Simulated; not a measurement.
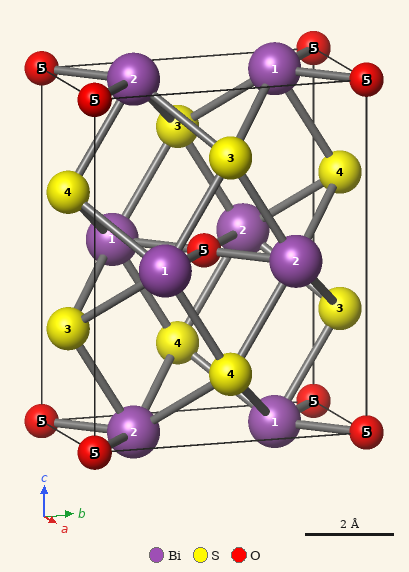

This is the input geometry for a relaxation of a crystal of Bi₂S₂O (built on the K2Te2Pd-71 type type). A ball-and-stick model of the conventional cell (2 times the calculation's cell), seen slightly off an axis. Lengths and directions refer to the drawn axes.

The calculation used DFT, r2SCAN+rVV10, plane waves, PAW.

Input
```yaml
crystal:
  lattice:
    - [-1.8155396395, 4.1176381551, 3.2891377671]
    - [1.8155396395, -4.1176381551, 3.2891377671]
    - [1.8155396395, 4.1176381551, -3.2891377671]
  atoms:
    - { symbol: Bi, position: [0.2403345882, 0.7403345882, 0.5] }
    - { symbol: Bi, position: [0.7596654118, 0.2596654118, 0.5] }
    - { symbol: S, position: [0.6933570311, 0.5, 0.1933570311] }
    - { symbol: S, position: [0.3066429689, 0.5, 0.8066429689] }
    - { symbol: O, position: [0.0, 0.0, 0.0] }
kpoints:
  mp_grid: { grid: [8, 8, 8] }
hamiltonian:
  xc: r2scan
  dispersion: rvv10
scf:
  occupations: { method: fermi_dirac, width: 0.03 }
relax:
  f_tol: 0.01
  cell: {}
  max_steps: 120
```

Launched with:
```bash
dft run input.yaml --threads 2 --pin off --max-ram 2211MiB --backend cpu --events-out ev --progress --plain --runs-dir out
```

**Where does the relaxation end?**

The largest moves relative to the cell, 0.005 Å, are those of Bi1 and Bi2. Bi1 goes along +b. By element the largest moves are Bi 0.005 Å, S 0.004 Å. O stays in place. Cell: a 3.631 → 3.630 Å (0.0 %), b 6.578 → 6.598 Å (+0.3 %), c 8.235 → 8.304 Å (+0.8 %). Volume +1.1 %. Some distances before and after: Bi1–S3 2.979 → 2.994 Å, Bi1–S3 (another image) 2.958 → 2.972 Å. The space group stays Immm (No. 71). Over 4 accepted moves (6 points after the start) the energy falls by 1.1 meV per atom. The largest force component goes from 0.11 to 0.0075 eV/Å. Pressure: 1.03 GPa at the start and 0.02 GPa at the end. The line search rejected the trial step at point 1 of the run. At 1 point the geometry stayed and the basis and grid were re-selected for the new cell (energy shift of 0.1 meV per atom at most each time). Cost: 2.8 min on 2 threads of Intel(R) Xeon(R) Platinum 8259CL CPU @ 2.50GHz (Skylake/Cascade Lake) (shared host), peak memory 1.2 GiB.

Final geometry:

```
CELL_PARAMETERS angstrom
-1.81487 4.15207 3.29914
1.81487 -4.15207 3.29914
1.81487 4.15207 -3.29914
ATOMIC_POSITIONS crystal
Bi 0.23963 0.73963 0.50000
Bi 0.76037 0.26037 0.50000
S 0.69380 0.50000 0.19380
S 0.30620 0.50000 0.80620
O 0.00000 0.00000 0.00000
```

After the run, drawn alike:

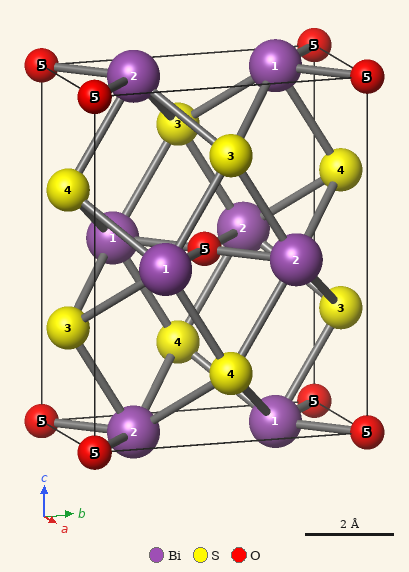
